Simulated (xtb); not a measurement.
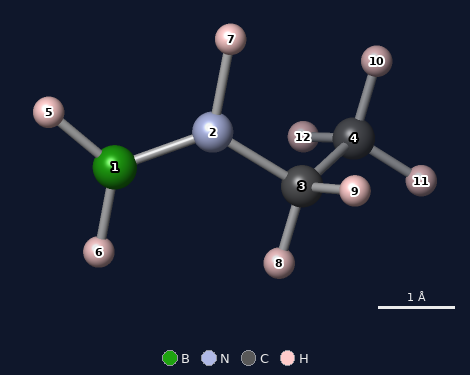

The structure (ball-and-stick view, seen at a tilt; atoms are numbered from 1 in the order of the input). Bond lengths as drawn: B–H 1.20 Å, B–N 1.38 Å, C–C 1.52 Å, C–H 1.09 to 1.10 Å, C–N 1.45 Å and H–N 1.31 Å.

# Energy and gradient calculation of C₂H₈BN

The run: energy and gradient calculation of C₂H₈BN. Method and program: GFN1-xTB (xtb 6.7.1).

A bond length was changed on purpose from its optimised value.

The program's output
```
* xtb version 6.7.1
   ID    Z sym.   atoms
    1    5 B      1
    2    7 N      2
    3    6 C      3, 4
    4    1 H      5-12

           -------------------------------------------------
          |                Calculation Setup                |
           -------------------------------------------------

          program call               : xtb --gfn 1 --grad -I input.inp -- struc.xyz
          coordinate file            : struc.xyz
          omp threads                :                     1

           -------------------------------------------------
          |                 G F N 1 - x T B                 |
           -------------------------------------------------

      * Hamiltonian:
        H0-scaling (s, p, d)           1.850000    2.250000    2.000000
        zeta-weighting                 0.000000
      * Dispersion:
        s8                             2.400000
        a1                             0.630000
        a2                             5.000000
        s9                             0.000000
      * Repulsion:
        kExp                           1.500000
        rExp                           1.000000
      * Coulomb:
        alpha                          2.000000
        third order                    atomic
        anisotropic                    false
      * Halogen bond correction:
        rad-scale                      1.300000
        damping                        0.440000

          ...................................................
          :                      SETUP                      :
          :.................................................:
          :  # basis functions                  32          :
          :  # atomic orbitals                  32          :
          :  # shells                           24          :
          :  # electrons                        24          :
          :  # halogen bonds                     0          :
          :  max. iterations                   250          :
          :  Hamiltonian                  GFN1-xTB          :
          :  restarted?                      false          :
          :  GBSA solvation                  false          :
          :  PC potential                    false          :
          :  electronic temp.          300.0000000     K    :
          :  accuracy                    1.0000000          :
          :  -> integral cutoff          0.2500000E+02      :
          :  -> integral neglect         0.1000000E-07      :
          :  -> SCF convergence          0.1000000E-05 Eh   :
          :  -> wf. convergence          0.2000000E-04 e    :
          :  Broyden damping             0.4000000          :
          :  net charge                          0          :
          :  unpaired electrons                  0          :
          ...................................................

 iter      E             dE          RMSdq      gap      omega  full diag
   1    -13.2239745 -0.132240E+02  0.761E+00    5.51       0.0  T
   2    -13.2552777 -0.313032E-01  0.459E+00    6.14       1.0  T
   3    -13.2555819 -0.304166E-03  0.104E+00    5.63       1.0  T
   4    -13.2586538 -0.307189E-02  0.267E-01    5.88       1.0  T
   5    -13.2588878 -0.234021E-03  0.182E-02    5.92       1.6  T
   6    -13.2588899 -0.214242E-05  0.567E-03    5.91       5.1  T
   7    -13.2588900 -0.121098E-06  0.918E-04    5.92      31.4  T
   8    -13.2588900 -0.367294E-08  0.172E-04    5.92     168.2  T
   9    -13.2588900 -0.142384E-09  0.866E-05    5.92     333.4  T

   *** convergence criteria satisfied after 9 iterations ***

         #    Occupation            Energy/Eh            Energy/eV
      -------------------------------------------------------------
         1        2.0000           -0.7479905             -20.3539
       ...           ...                  ...                  ...
         6        2.0000           -0.5323719             -14.4866
         7        2.0000           -0.5238882             -14.2557
         8        2.0000           -0.5047108             -13.7339
         9        2.0000           -0.4876157             -13.2687
        10        2.0000           -0.4689027             -12.7595
        11        2.0000           -0.4325772             -11.7710
        12        2.0000           -0.4224969             -11.4967 (HOMO)
        13                         -0.2050997              -5.5810 (LUMO)
        14                         -0.1529223              -4.1612
        15                         -0.1278011              -3.4776
        16                         -0.1133951              -3.0856
        17                         -0.0786777              -2.1409
       ...                                ...                  ...
        32                          0.5145169              14.0007
      -------------------------------------------------------------
                  HL-Gap            0.2173972 Eh            5.9157 eV
             Fermi-level           -0.3137983 Eh           -8.5389 eV

 SCC (total)                   0 d,  0 h,  0 min,  0.011 sec
 SCC setup                      ...        0 min,  0.000 sec (  0.972%)
 Dispersion                     ...        0 min,  0.000 sec (  0.543%)
 classical contributions        ...        0 min,  0.000 sec (  0.273%)
 integral evaluation            ...        0 min,  0.002 sec ( 21.575%)
 iterations                     ...        0 min,  0.003 sec ( 24.781%)
 molecular gradient             ...        0 min,  0.005 sec ( 49.851%)
 printout                       ...        0 min,  0.000 sec (  1.817%)

         :::::::::::::::::::::::::::::::::::::::::::::::::::::
         ::                     SUMMARY                     ::
         :::::::::::::::::::::::::::::::::::::::::::::::::::::
         :: total energy             -13.105794801360 Eh    ::
         :: gradient norm              0.142503700217 Eh/a0 ::
         :: HOMO-LUMO gap              5.915678145895 eV    ::
         ::.................................................::
         :: SCC energy               -13.258890047575 Eh    ::
         :: -> electrostatic           0.013301596677 Eh    ::
         :: repulsion energy           0.156309190127 Eh    ::
         :: dispersion energy         -0.003213943912 Eh    ::
         :: halogen bond corr.         0.000000000000 Eh    ::
         :: add. restraining           0.000000000000 Eh    ::
         :: total charge               0.000000000000 e     ::
         :::::::::::::::::::::::::::::::::::::::::::::::::::::

           -------------------------------------------------
          |                Property Printout                |
           -------------------------------------------------

    * Orbital Energies and Occupations

         #    Occupation            Energy/Eh            Energy/eV
      -------------------------------------------------------------
         1        2.0000           -0.7479905             -20.3539
         2        2.0000           -0.6517414             -17.7348
         3        2.0000           -0.6158531             -16.7582
         4        2.0000           -0.5765868             -15.6897
         5        2.0000           -0.5582508             -15.1908
         6        2.0000           -0.5323719             -14.4866
         7        2.0000           -0.5238882             -14.2557
         8        2.0000           -0.5047108             -13.7339
         9        2.0000           -0.4876157             -13.2687
        10        2.0000           -0.4689027             -12.7595
        11        2.0000           -0.4325772             -11.7710
        12        2.0000           -0.4224969             -11.4967 (HOMO)
        13                         -0.2050997              -5.5810 (LUMO)
        14                         -0.1529223              -4.1612
        15                         -0.1278011              -3.4776
        16                         -0.1133951              -3.0856
        17                         -0.0786777              -2.1409
        18                         -0.0633542              -1.7240
        19                         -0.0549758              -1.4960
        20                         -0.0486266              -1.3232
        21                         -0.0360381              -0.9806
        22                         -0.0264294              -0.7192
        23                          0.0874996               2.3810
       ...                                ...                  ...
        32                          0.5145169              14.0007
      -------------------------------------------------------------
                  HL-Gap            0.2173972 Eh            5.9157 eV
             Fermi-level           -0.3137983 Eh           -8.5389 eV

  Mulliken/CM5 charges         n(s)   n(p)   n(d)
     1B     0.22260  0.01506   0.926  1.851  0.000
     2N    -0.32674 -0.53202   1.499  3.827  0.000
     3C     0.09981  0.05505   0.999  2.901  0.000
     4C    -0.09561 -0.24044   1.011  3.085  0.000
     5H    -0.10271  0.00551   1.103  0.000  0.000
     6H    -0.10006  0.00835   1.100  0.000  0.000
     7H     0.15512  0.25099   0.845  0.000  0.000
     8H     0.03264  0.10042   0.967  0.000  0.000
     9H     0.01971  0.08347   0.980  0.000  0.000
    10H     0.02934  0.08260   0.971  0.000  0.000
    11H     0.03055  0.08192   0.969  0.000  0.000
    12H     0.03537  0.08910   0.965  0.000  0.000

Wiberg/Mayer (AO) data.
largest (>0.10) Wiberg bond orders for each atom

 ---------------------------------------------------------------------------
     #   Z sym  total        # sym  WBO       # sym  WBO       # sym  WBO
 ---------------------------------------------------------------------------
     1   5 B    3.414 --     2 N    1.433     5 H    0.964     6 H    0.955
     2   7 N    3.340 --     1 B    1.433     3 C    0.966     7 H    0.912
     3   6 C    3.969 --     4 C    1.012     9 H    0.977     8 H    0.974
                             2 N    0.966
     4   6 C    3.996 --     3 C    1.012    11 H    0.987    12 H    0.987
                            10 H    0.987
     5   1 H    0.997 --     1 B    0.964
     6   1 H    0.993 --     1 B    0.955
     7   1 H    0.981 --     2 N    0.912
     8   1 H    1.012 --     3 C    0.974
     9   1 H    1.012 --     3 C    0.977
    10   1 H    1.007 --     4 C    0.987
    11   1 H    1.004 --     4 C    0.987
    12   1 H    1.007 --     4 C    0.987
 ---------------------------------------------------------------------------

Topologies differ in total number of bonds
Writing topology from bond orders to xtbtopo.mol

 dipole moment from electron density (au)
     X       Y       Z
   0.9077  -0.1200  -0.0362  total (Debye):    2.329

           -------------------------------------------------
          | TOTAL ENERGY              -13.105794801360 Eh   |
          | GRADIENT NORM               0.142503700217 Eh/α |
          | HOMO-LUMO GAP               5.915678145895 eV   |
           -------------------------------------------------

------------------------------------------------------------------------
------------------------------------------------------------------------
 total:
 *  cpu-time:     0 d,  0 h,  0 min,  0.018 sec
 * ratio c/w:     0.999 speedup
 SCF:
 *  cpu-time:     0 d,  0 h,  0 min,  0.011 sec
 * ratio c/w:     0.998 speedup
```

Standard error
```
normal termination of xtb
```

This output came from the following input.

Input file (struc.xyz)
```
12

B     -1.88882500     0.77552400     0.36510100
N     -0.51912500     0.58502400     0.34690100
C      0.19247500    -0.66127600     0.53760100
C      0.98647500    -1.07447600    -0.68769900
H     -2.32312500     1.87492400     0.17440100
H     -2.60252500    -0.16517600     0.57210100
H      0.26790000     1.60800000     0.11030000
H     -0.54912500    -1.42367600     0.78460100
H      0.86337500    -0.57667600     1.40090100
H      1.72887500    -0.31567600    -0.95089900
H      1.51917500    -2.01087600    -0.50589900
H      0.32657500    -1.21257600    -1.54679900
```

File input.inp
```
$chrg 0
$spin 0
$end
```

Run as:
```bash
xtb --gfn 1 --grad -I input.inp -- struc.xyz | tee out.txt
```

Key numbers

- outcome: converged
- electrons treated: 24
- total energy: −13.105795 hartree
- dispersion energy: −0.003214 hartree
- basis functions: 32
- largest force: 5.288 eV/Å
- HOMO: −11.50 eV
- LUMO: −5.58 eV
- dipole moment: 2.33 D
- hardware: 1 thread of Intel Xeon @ 2.50GHz (Skylake/Cascade Lake), 16 GiB of memory available, shared host
- peak memory: 0.07 GiB
